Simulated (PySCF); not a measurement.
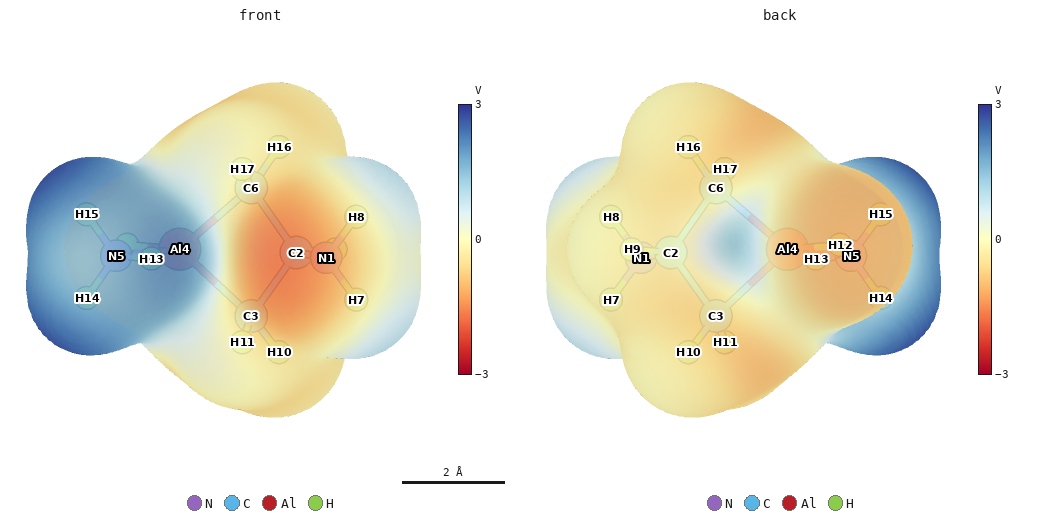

*C$_{3}$H$_{11}$AlN$_{2}$. The electrostatic potential painted on the density surface at 0.002 e/bohr³, seen from the front and from behind; the colour scale runs from red (negative) to blue (positive).*

Geometry: GFN2-xTB.

These are results of CAM-B3LYP/def2-SVPD, SCF density, gas phase (PySCF 2.14.0), not measurements.

```xyz
17

N     1.9352   -0.5852    0.8305
C     1.1865    0.4570    0.1305
C     0.4722   -0.1491   -1.1166
Al   -1.1762    0.7630   -0.4281
N    -2.1891   -0.8904    0.3192
C     0.1101    1.0662    1.0806
H     2.6479   -0.9665    0.2140
H     2.4145   -0.1826    1.6317
H     1.8437    1.2752   -0.2132
H     1.0405    0.0736   -2.0222
H     0.4911   -1.2432   -1.0192
H    -2.3397    1.5604   -1.0607
H    -1.4125   -1.4049    0.7330
H    -2.6295   -1.4828   -0.3802
H    -2.8669   -0.6903    1.0502
H     0.4620    2.0159    1.4892
H     0.0033    0.3960    1.9446
```

Where is the surface potential most negative and most positive?

The most negative region (about −1.7 V) lies over N1, the most positive (about +2.7 V) over H14 and H15. N1 is a likely acceptor of a hydrogen bond.

Time and hardware: the TDDFT CAM-B3LYP/def2-SVPD run behind this (17 atoms in its input) needed 53 s of wall time on one thread of Arm Neoverse V1, with a peak memory of 0.97 GiB. The host was shared, so the time is rough.
